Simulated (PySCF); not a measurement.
```xyz
18
charge 1, multiplicity 1
C    -0.8932   -1.4617    0.3322
N    -0.3059   -0.0710    0.0862
C    -1.2705    1.0248    0.1486
C     0.4952   -0.0762   -1.1566
C     1.6650    0.5685   -0.3620
C     0.9106    0.1793    0.9086
H    -1.7091   -1.5701   -0.3625
H    -0.0645   -2.0902   -0.0216
H    -1.1548   -1.5888    1.4047
H    -0.9136    1.9242   -0.2415
H    -1.6855    1.1741    1.1248
H    -2.1144    0.8258   -0.4429
H     0.7157   -1.0932   -1.5884
H     0.0519    0.5278   -1.9489
H     2.6353    0.0995   -0.4512
H     1.5855    1.6322   -0.4721
H     0.7336    0.9827    1.6252
H     1.2828   -0.7631    1.3484
```

Geometry: a frame of a GFN2-xTB molecular-dynamics simulation, not a minimum.

What structure does this define?

Formula C5H12N(+). Its SMILES string is `C[N+]1(C)CCC1`. Independent rings (smallest set): 1 of 4 members. Coordination, clear cases only: 2 C tetrahedral.

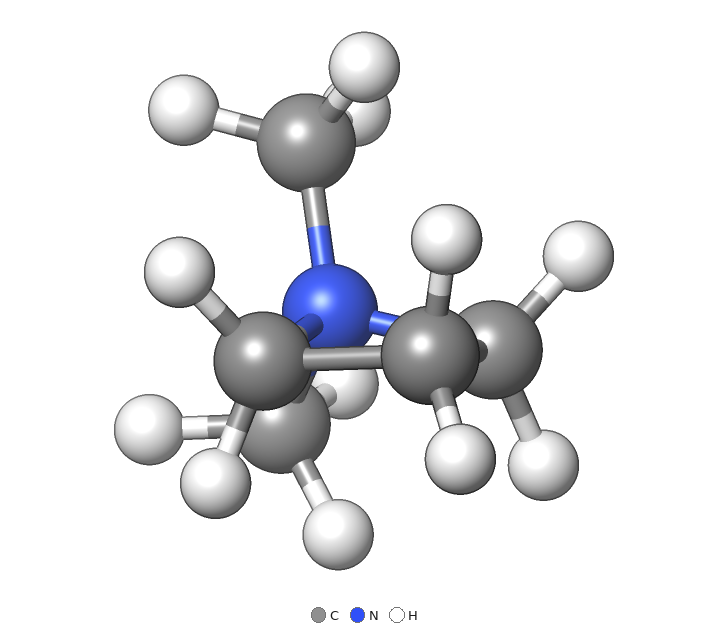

The PBE0/pcSseg-1 NMR shielding run behind this (18 atoms in its input) took 45 s on one thread (processor not recorded).
